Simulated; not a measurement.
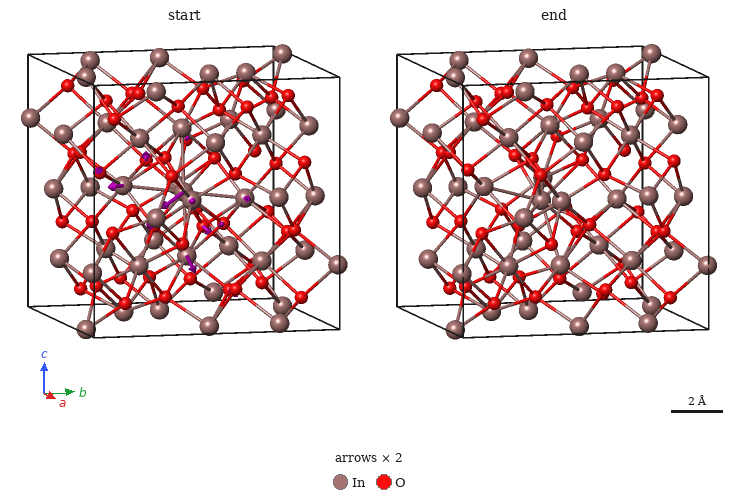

The structure of a defect cell of composition In₃₃O₄₈ before (left) and after (right) a relaxation, at one scale. The purple arrows give the displacements, magnified 2 times.

Style: ball-and-stick. Shown: the cell of the calculation (origin shifted), slightly off an axis.

Theory: DFT, PBEsol, PAW, plane waves. Settings: plane-wave cutoff 420 eV; k-point mesh 1 × 1 × 1; mesh shifted by (0.25, 0.25, 0.25); collinear spin; atoms relaxed in a fixed cell; force threshold 0.03 eV/Å; at most 80 steps.

> What changed between the two?

The atom that moves furthest is an In atom (0.66 Å along [−1 −1 −1]). Largest moves by element: In 0.66 Å, O 0.28 Å. The lattice vectors keep their values. Some distances before and after: In–O 2.150 → 2.822 Å, In–O 2.201 → 2.815 Å, In–O 2.241 → 2.845 Å, In–In 2.510 → 3.055 Å. Bond angles that change, for instance: In–In–O 111.4° → 86.7°, In–In–O 110.2° → 86.7°, O–In–O 166.3° → 147.0°. After 9 geometry steps the energy has fallen by 4.175 eV per cell of the calculation. The largest force component goes from 5.8 to 0.02 eV/Å.

The PBEsol relaxation behind this (81 atoms in its input) needed 21 s of wall time on one NVIDIA GB300 GPU, with 8 threads of Arm Neoverse V2. The command was `dft run in.yaml --threads 8 --pin off --max-ram 118750MiB --runs-dir r --events-out ev --progress --plain --backend cuda --devices 0,`. The host was shared, so the time is rough. The program was a development build.
